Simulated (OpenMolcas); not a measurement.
**CH5MgN (MgMe(NH2)): a chain of runs**

Wanted: a series of 11 runs (HF/ANO-S-MB, CASSCF(6,6)/ANO-S-VDZP, MC-PDFT[ftrevPBE](6,6)/ANO-S-VDZP, MC-PDFT[tOPBE](5,6)/ANO-S-VDZP, MC-PDFT[tPBE](6,6)/ANO-S-VDZP, CASPT2(6,6)/ANO-S-VDZP) of CH5MgN (MgMe(NH2)). 

The results are computed with OpenMolcas 26.06.

## (1) Starting point

CH5MgN has 8 atoms, charge 0, and is taken as a singlet. As SMILES, `[CH3][Mg][NH2]`. The shape comes from GFN1-xTB, which is rough for such elements, and wasn't checked as a minimum.

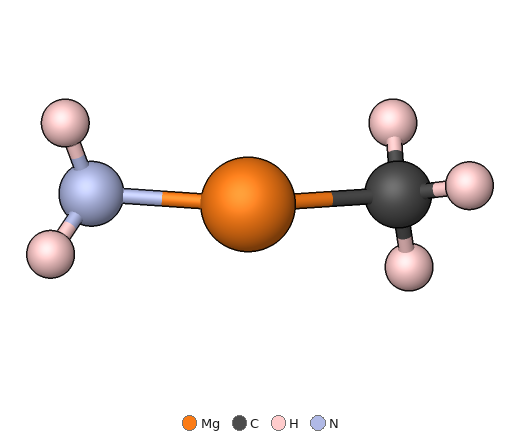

Viewed from a chosen angle; magnesium orange, carbon dark grey, hydrogen pink, nitrogen light blue.

## (2) A single-point energy at HF/ANO-S-MB (run 1)

The input, step1.inp:

```
* CH5MgN Hartree-Fock

&GATEWAY
 Coord
 8
 angstrom
 Mg      -0.141370       0.397560      -0.359120
 C       -0.006960       0.044430       1.694280
 H        0.098940       0.931840       2.315310
 H        0.872590      -0.587970       1.836070
 H       -0.888850      -0.507140       2.023530
 N       -0.016380      -0.293150      -2.147770
 H        0.843820       0.014900      -2.591910
 H       -0.761790      -0.000480      -2.770390
 Basis=ANO-S-MB
 Group=NoSym

&SEWARD

&SCF
 PrOrbitals=1 1
```

Launch:

```console
$ export MOLCAS_MEM=1860
$ pymolcas step1.inp > step1.log
```

Log, shortened:

```text
--- Start Module: gateway ---
[...]
--- Stop Module: gateway /rc=_RC_ALL_IS_WELL_ ---
--- Start Module: seward ---
[...]
      Basis functions           24
--- Stop Module: seward /rc=_RC_ALL_IS_WELL_ ---
--- Start Module: scf ---
[...]
       Convergence after  10 Iterations
[...]
::    Total SCF energy                               -294.6772088306
[...]
      Total spin, S                                     0.0000000000
[...]
      Total electronic charge=   30.000000
      Total            charge=   -0.000000
[...]
      Dipole Moment (debye):
      Origin of the operator (angstrom)=   -0.0643    0.1057   -0.3187
                   X= -5.0886E-01               Y=  3.4198E+00               Z= -1.2092E+00           Total=  3.6628E+00
      Quadrupole Moment (debye*angstrom):
[...]
--- Stop Module: scf /rc=_RC_ALL_IS_WELL_ ---
[...]
```

It took 1.9 s on 1 thread of Arm Neoverse V1, shared host; peak memory 0.37 GiB.

## (3) The vertical excitations at CASSCF(6,6)/ANO-S-VDZP (RICD fitting, 5 states averaged) (run 2)

The input, step2.input:

```
&GATEWAY
  Coord
  8
  angstrom
  Mg      -0.141370       0.397560      -0.359120
  C       -0.006960       0.044430       1.694280
  H        0.098940       0.931840       2.315310
  H        0.872590      -0.587970       1.836070
  H       -0.888850      -0.507140       2.023530
  N       -0.016380      -0.293150      -2.147770
  H        0.843820       0.014900      -2.591910
  H       -0.761790      -0.000480      -2.770390
  Basis=ANO-S-MB
  Group=NoSym

&SEWARD

&RASSCF
  FileOrb=$CurrDir/step1.ScfOrb
  Alter=5
  1 8 14
  1 10 15
  1 16 20
  1 17 23
  1 18 24
  Spin=1
  Nactel=6 0 0
  Inactive=12
  Ras2=6
  CIRoot=5 5 1
  OrbListing=Nothing
>>> COPY $Project.RunFile RUNFIL1
>>> COPY $Project.RasOrb INPORB

&GATEWAY
  Coord
  8
  angstrom
  Mg      -0.141370       0.397560      -0.359120
  C       -0.006960       0.044430       1.694280
  H        0.098940       0.931840       2.315310
  H        0.872590      -0.587970       1.836070
  H       -0.888850      -0.507140       2.023530
  N       -0.016380      -0.293150      -2.147770
  H        0.843820       0.014900      -2.591910
  H       -0.761790      -0.000480      -2.770390
  Basis=ANO-S-VDZP
  Group=NoSym
  RICD

&SEWARD
>>> COPY $Project.RunFile RUNFIL2

&EXPBAS

&RASSCF
  FileOrb=$Project.ExpOrb
  Spin=1
  Nactel=6 0 0
  Inactive=12
  Ras2=6
  CIRoot=5 5 1
  OrbListing=Nothing
```

Launch:

```console
$ export MOLCAS_MEM=1860
$ pymolcas step2.input > step2.log
```

Log, shortened:

```text
--- Start Module: gateway ---
[...]
      Basis functions           24
[...]
      Number of active orbitals                  6
[...]
      Spin quantum number                      0.0
[...]
      Active orbitals                            6
[...]
      Number of CSFs                           175
[...]
      Number of root(s) required                 5
[...]
      Convergence after 44 iterations
[...]
      printout of CI-coefficients larger than  0.05 for root  1
      energy=    -294.695886
      conf/sym  111111     Coeff  Weight
             1  222000  -0.88522 0.78361
             2  22ud00   0.18297 0.03348
             4  22u00d  -0.37722 0.14229
             6  2u20d0   0.05822 0.00339
            10  u2200d   0.14109 0.01991
            31  202020   0.06432 0.00414
[...]
      Natural orbitals and occupation numbers for root  1
      sym 1:   1.977207   1.998417   1.959339   0.001189   0.023618   0.040230
      Natural orbitals and occupation numbers for root  2
      sym 1:   1.996533   1.972690   1.447369   0.005058   0.025956   0.552394
      Natural orbitals and occupation numbers for root  3
      sym 1:   1.959674   1.982359   1.237687   0.761974   0.022456   0.035850
[...]
::    RASSCF root number  1 Total energy:   -294.69588615
::    RASSCF root number  2 Total energy:   -294.51553715
[...]
      Basis functions           71
[...]
      Convergence after 27 iterations
[...]
      Natural orbitals and occupation numbers for root  2
      sym 1:   1.998793   1.977185   1.513861   0.001578   0.022357   0.486226
      Natural orbitals and occupation numbers for root  3
      sym 1:   1.997477   1.980410   1.108431   0.891353   0.019968   0.002362
      Natural orbitals and occupation numbers for root  4
      sym 1:   1.172875   1.984195   1.998495   0.001345   0.016235   0.826855
      Natural orbitals and occupation numbers for root  5
      sym 1:   1.043975   1.983479   1.997430   0.955608   0.017220   0.002289
      ************************************************************************************************************************
      *                                                    Final results                                                     *
[...]
::    RASSCF root number  2 Total energy:   -294.71212455
::    RASSCF root number  3 Total energy:   -294.67403507
::    RASSCF root number  4 Total energy:   -294.63439595
::    RASSCF root number  5 Total energy:   -294.58301243
[...]
```

It took 16 s on 1 thread of Arm Neoverse V1, shared host; peak memory 0.37 GiB.

The roots found:

| excited state | energy (eV) |
| --- | --- |
| 1 | 3.787 |
| 2 | 4.823 |
| 3 | 5.902 |
| 4 | 7.300 |

Runs 3 to 10 aren't shown in full; the table further down has their settings and results.

## (4) The excited states at CASSCF(6,6)/ANO-S-VDZP (RICD fitting, PCM methylenechloride, 5 states averaged) (run 11)

The input, step11.input:

```
&GATEWAY
  Coord
  8
  angstrom
  Mg      -0.141370       0.397560      -0.359120
  C       -0.006960       0.044430       1.694280
  H        0.098940       0.931840       2.315310
  H        0.872590      -0.587970       1.836070
  H       -0.888850      -0.507140       2.023530
  N       -0.016380      -0.293150      -2.147770
  H        0.843820       0.014900      -2.591910
  H       -0.761790      -0.000480      -2.770390
  Basis=ANO-S-VDZP
  Group=NoSym
  RICD
  RF-Input
  PCM-Model
  Solvent=methylenechloride
  End of RF-Input

&SEWARD

&RASSCF
  FileOrb=$CurrDir/step2.RasOrb
  Spin=1
  Nactel=6 0 0
  Inactive=12
  Ras2=6
  CIRoot=5 5 1
  OrbListing=Nothing
  RFRoot=1
```

Launch:

```console
$ export MOLCAS_MEM=1860
$ pymolcas step11.input > step11.log
```

Log, shortened:

```text
--- Start Module: gateway ---
[...]
--- Stop Module: gateway /rc=_RC_ALL_IS_WELL_ ---
[...]
      Basis functions           71
[...]
      Number of active orbitals                  6
[...]
      Spin quantum number                      0.0
[...]
      Active orbitals                            6
[...]
      Number of CSFs                           175
[...]
      Number of root(s) required                 5
[...]
      Convergence after 82 iterations
[...]
      printout of CI-coefficients larger than  0.05 for root  1
      energy=    -294.876103
      conf/sym  111111     Coeff  Weight
             1  222000  -0.97062 0.94211
             2  22ud00   0.07881 0.00621
             4  22u00d  -0.15957 0.02546
             6  2u20d0   0.07300 0.00533
             7  2u200d  -0.05610 0.00315
            10  u2200d   0.07922 0.00628
[...]
      Natural orbitals and occupation numbers for root  1
      sym 1:   1.999167   1.981356   1.995764   0.000594   0.019279   0.003840
      Natural orbitals and occupation numbers for root  2
      sym 1:   1.999114   1.980431   1.246369   0.001005   0.019325   0.753756
      Natural orbitals and occupation numbers for root  3
      sym 1:   1.999110   1.980419   1.012605   0.987062   0.020145   0.000659
      Natural orbitals and occupation numbers for root  4
      sym 1:   1.104469   1.985085   1.999377   0.000664   0.015141   0.895265
      Natural orbitals and occupation numbers for root  5
      sym 1:   1.037474   1.983331   1.998793   0.961959   0.017353   0.001090
      ************************************************************************************************************************
      *                                                    Final results                                                     *
[...]
::    RASSCF root number  1 Total energy:   -294.87610254
::    RASSCF root number  2 Total energy:   -294.72898178
::    RASSCF root number  3 Total energy:   -294.66797179
::    RASSCF root number  4 Total energy:   -294.63718267
::    RASSCF root number  5 Total energy:   -294.58048638
[...]
      Total electronic charge=   30.000000
      Total            charge=   -0.000000
[...]
      Dipole Moment (debye):
      Origin of the operator (angstrom)=   -0.0643    0.1057   -0.3187
                   X= -5.8486E-01               Y=  2.0899E+00               Z= -5.0209E+00           Total=  5.4698E+00
      Quadrupole Moment (debye*angstrom):
[...]
```

It took 59 s on 1 thread of Arm Neoverse V1, shared host; peak memory 0.084 GiB.

The roots found:

| excited state | energy (eV) |
| --- | --- |
| 1 | 4.003 |
| 2 | 5.664 |
| 3 | 6.501 |
| 4 | 8.044 |

## (5) Overview of the runs

| run | level | integral approximation | task | active rule | partner | energy (Eh) | dipole moment (D) of the reference | wall time |
| --- | --- | --- | --- | --- | --- | --- | --- | --- |
| 1 | HF/ANO-S-MB | none | energy | – | base | -294.677209 | 3.66 | 1.9 s |
| 2 | CASSCF(6,6)/ANO-S-VDZP (RICD fitting, 5 states averaged) | RICD | excited | bond pair | base | -294.851279 | 2.62 | 16 s |
| 3 | MC-PDFT[ftrevPBE](6,6)/ANO-S-VDZP (RICD fitting) | RICD | energy | bond pair | stretched | -295.943387 | 3.00 | 10 s |
| 4 | MC-PDFT[tOPBE](5,6)/ANO-S-VDZP (RICD fitting, 5 states averaged) | RICD | excited | bond pair | cation | -295.539336 | – | 15 s |
| 5 | CASSCF(6,6)/ANO-S-VDZP (RICD fitting) | RICD | optimise | bond pair | base | -294.936630 | 0.32 | 49 s |
| 6 | CASSCF(6,6)/ANO-S-VDZP (RICD fitting, root 4, 5 states averaged) | RICD | gradient | bond pair | base | -294.634395 | – | 8.4 s |
| 7 | MC-PDFT[tPBE](6,6)/ANO-S-VDZP (RICD fitting, hybrid share 0.25, 5 states averaged) | RICD | excited | bond pair | base | -295.471383 | 2.62 | 9.6 s |
| 8 | CASPT2(6,6)/ANO-S-VDZP (RICD fitting, ipea shift 0.25 Eh, pt2 variant RMS, 5 states averaged, sigma1 shift 0.2) | RICD | excited | bond pair | base | -295.211730 | 2.62 | 12 s |
| 9 | CASPT2(6,6)/ANO-S-VDZP (RICD fitting, ipea shift 0 Eh, pt2 variant XMS, real shift 0.1 Eh, 6 states averaged) | RICD | excited | bond pair | base | -295.226173 | 3.00 | 17 s |
| 10 | CASPT2(6,6)/ANO-S-VDZP (RICD fitting, ipea shift 0.25 Eh, pt2 variant MS, 6 states averaged) | RICD | excited | bond pair | base | -295.218283 | 3.00 | 18 s |
| 11 | CASSCF(6,6)/ANO-S-VDZP (RICD fitting, PCM methylenechloride, 5 states averaged) | RICD | excited | bond pair | base | -294.876103 | 4.33 | 59 s |

## (6) What came out

| quantity | value |
| --- | --- |
| run 11, CASSCF(6,6)/ANO-S-VDZP: energy of the lowest of 5 roots | -294.87610 Eh |
| run 11, CASSCF(6,6)/ANO-S-VDZP: dipole moment (CASSCF density) | 4.33 D |
| run 11, CASSCF(6,6)/ANO-S-VDZP: lowest excitation energy within this active space | 4.00 eV |

All runs together took 3.6 min, the longest 59 s.
